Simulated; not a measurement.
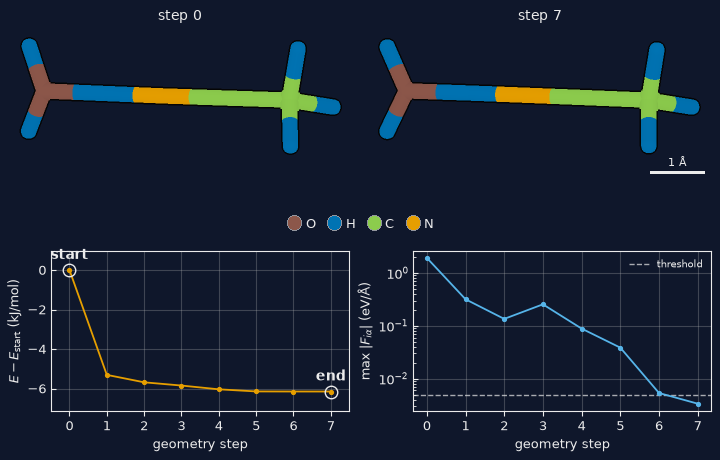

First and last geometry of a relaxation of C2H6NO (charge +1), with the history of the run. The picture is a stick view, seen at a tilt.

Level of theory: RKS PBE0-D4/def2-TZVP. (force threshold 0.005 eV/Å; at most 200 steps)

What do the curves and the structures tell?

Answer. It converged. After 7 geometry steps the energy has fallen by 6.15 kJ/mol. Largest force component: 1.9 eV/Å at the start, 0.0034 eV/Å at the end. An H atom moves most after the best rigid fit: 0.078 Å. Largest moves by element: H 0.078 Å, O 0.061 Å, N 0.032 Å, C 0.013 Å. Near-neighbour distances that change, for instance: H–N 1.190 → 1.140 Å, H–O 1.296 → 1.342 Å, C–N 1.162 → 1.140 Å, C–H 1.110 → 1.093 Å. The run took 13 s on 4 threads of Arm Neoverse V1, with other jobs on the host.
